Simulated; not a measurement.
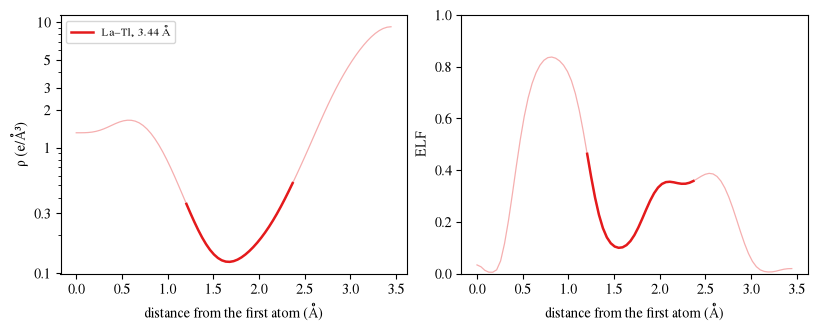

Figure 1: LaTl. Valence pseudo-density and electron localisation function along straight lines between neighbouring atoms. Thin, pale parts lie inside the atomic spheres.

Space group Pm-3m; a generated structure, not necessarily the stable one; built by placing these elements on a known structure type.

Computed with DFT r2SCAN, scalar-relativistic, plane waves, PAW.

Core electrons are frozen (PAW), and the valence fields are smoothed inside the atomic spheres.

What can be read from the curves?

Answer. La–Tl (3.44 Å): the density is about 0.12 e/Å³ at the midpoint; the ELF is about 0.15 at the midpoint (no shared electron pair shows on this line).

Cost: the r2SCAN cell relaxation behind this (2 atoms in its input) took 9.8 s of wall time on 4 threads of Arm Neoverse V1, with a peak memory of 0.55 GiB. The host was shared, and the program was a development build.
